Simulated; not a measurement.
# CH₆InSi₂ (charge +1): what the fields show

Input

```
crystal:
  periodic: [false, false, false]
  atoms:
    - {symbol: C, position_ang: [-0.296036, -1.351788, 0.867905]}
    - {symbol: In, position_ang: [1.010537, -1.146223, -1.615047]}
    - {symbol: Si, position_ang: [0.657518, -2.217511, 2.034143]}
    - {symbol: Si, position_ang: [-0.503431, 0.512432, 0.827980]}
    - {symbol: H, position_ang: [-0.104256, 0.950288, -0.573267]}
    - {symbol: H, position_ang: [-1.091150, -1.951685, 0.396426]}
    - {symbol: H, position_ang: [0.573189, -3.686452, 2.188390]}
    - {symbol: H, position_ang: [1.679555, -1.522763, 2.846787]}
    - {symbol: H, position_ang: [-1.912206, 0.925966, 1.033669]}
    - {symbol: H, position_ang: [0.455539, 1.149981, 1.764530]}
basis:
  gaussian:
    orbitals: def2-TZVPD
total_charge: 1
hamiltonian:
  xc: {name: PBE0}
output:
  forces: true
  orbitals: {seedname: orbitals}
```

Run with:

```sh
dft run input.yaml --threads 2 --pin off --max-ram 4350MiB --events-out events.jsonl --progress --plain --runs-dir runs
```

Geometry: B3LYP-D3(BJ)/def2-SVP; core potentials replace the inner electrons of In.

These are results of an electronic-structure code, isolated molecule in a Gaussian basis; Kohn-Sham density functional theory, functional PBE0, not measurements.

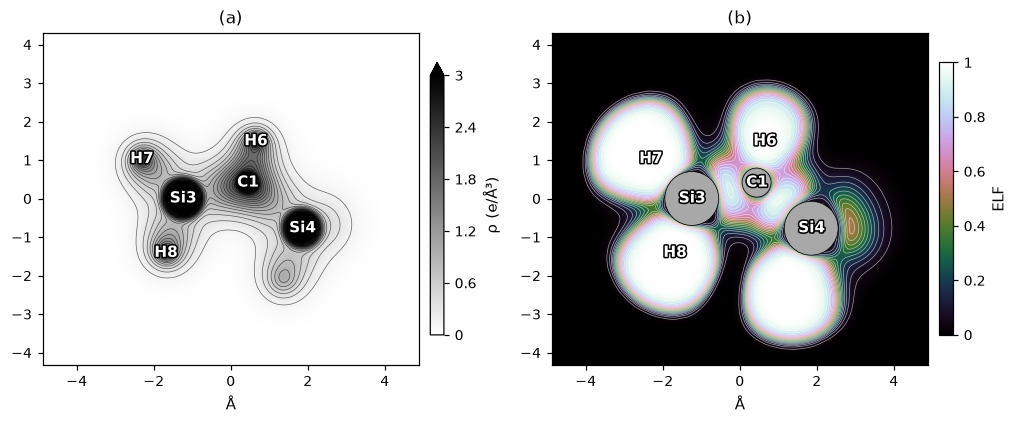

Figure 1. (a) electron density; (b) electron localisation function on the plane of atoms H7, Si3 and H8. Grey discs cover the atomic cores in the ELF map.

Read the bonding off the picture.

Answer.
- The plane passes through C, Si and H nuclei.
- C–Si (1.74 Å): ρ is about 1.1 e/Å³ halfway; the ELF peaks at about 0.90 between the atoms: localised, covalent bonding.
- C–H (1.10 Å): the density is about 1.9 e/Å³ at the midpoint; the ELF climbs to about 1 towards the hydrogen, as it does in any bond to H; a covalent bond by its length.
- C–Si (1.88 Å): ρ is about 0.91 e/Å³ halfway; the ELF peaks at about 0.95 between the atoms, as expected for a covalent bond.
- Si–H (1.48 Å): the density is about 0.85 e/Å³ at the midpoint; the ELF climbs to about 1 towards the hydrogen.

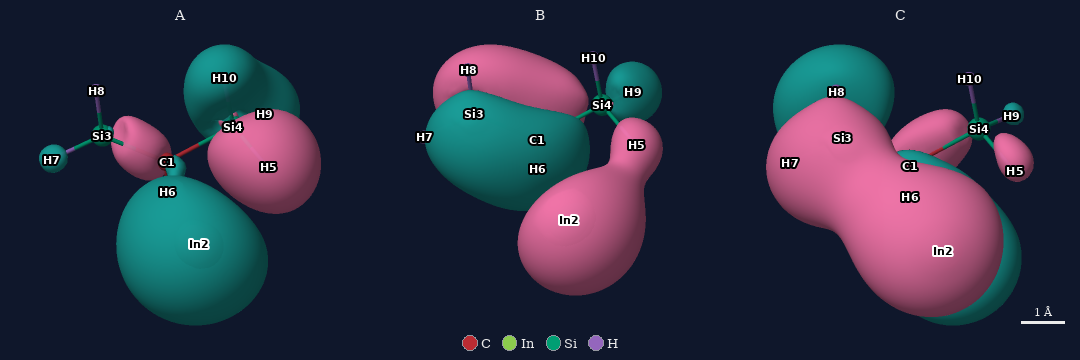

Figure 2. Three frontier orbitals at ±0.06 Å⁻³ᐟ² (teal and pink are the two phases), in no order.

Which picture is the HOMO−1, the HOMO and the LUMO?

Answer. A is the HOMO−1 (−13.11 eV). Its weight (Hirshfeld) is mainly on In2 (about 45 %), Si4 (about 20 %) and H5 (about 20 %). B is the HOMO (−11.44 eV). By Hirshfeld shares it lies mainly on C1 (about 35 %), Si3 (about 25 %) and In2 (about 25 %); π-bonding across C1–Si3. C is the LUMO (−6.58 eV). By Hirshfeld shares it lies mainly on In2 (about 45 %), Si3 (about 35 %) and C1 (about 10 %).

What is the HOMO–LUMO gap?

Answer. 4.86 eV between the orbital energies.

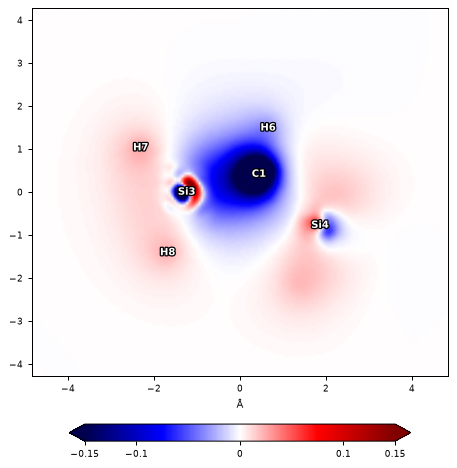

Figure 3. One frontier orbital on the plane of atoms H7, Si3 and H8 (values in Å⁻³ᐟ²; the overall sign is arbitrary).

Which orbital is it: HOMO or LUMO?

Answer. The HOMO, at −11.44 eV. It lies mainly on C1 (about 35 %), Si3 (about 25 %) and In2 (about 25 %); π-bonding across C1–Si3.

The run behind this (10 atoms in its input) took 12 s of wall time on 2 threads of Intel Xeon Platinum 8259CL (Skylake/Cascade Lake). The host was shared, so the time is rough. The program was a development build.
